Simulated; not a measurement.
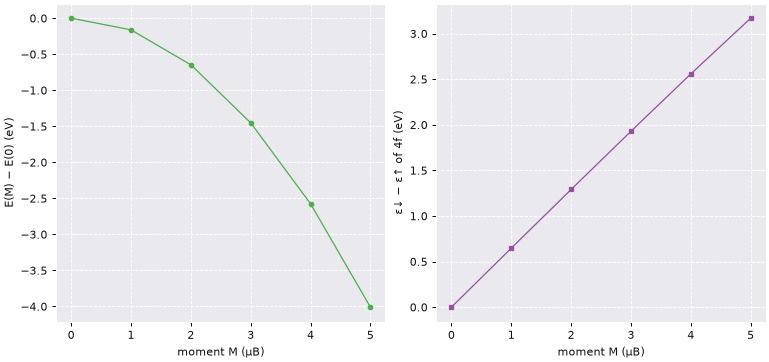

For Pm in [Xe] 4f5 6s2, the spin moment of the 4f shell is fixed at a series of values. Level of theory: scalar-relativistic Kohn-Sham, PBEsol, spin-polarised, spherical densities, point nucleus. Computed with the in-house radial solver. The plot shows the energy and the exchange splitting.

Question: What is the spin-polarisation energy, and which exchange integral follows?

Answer: The energy falls with the moment, to −4.01 eV at M = 5 μB, the largest moment run, in line with Hund's first rule (at fractional spins the functional's fractional-spin error adds to the fall). A fit E = −I M²/4 gives an exchange integral I of about 0.64 eV, and the exchange splitting grows nearly in proportion to M, to 3.17 eV (0.63 eV per μB).

Cost: 6 timed runs behind this took 0.36 to 0.44 s of wall time each (median 0.38 s), on one thread (processor not recorded).
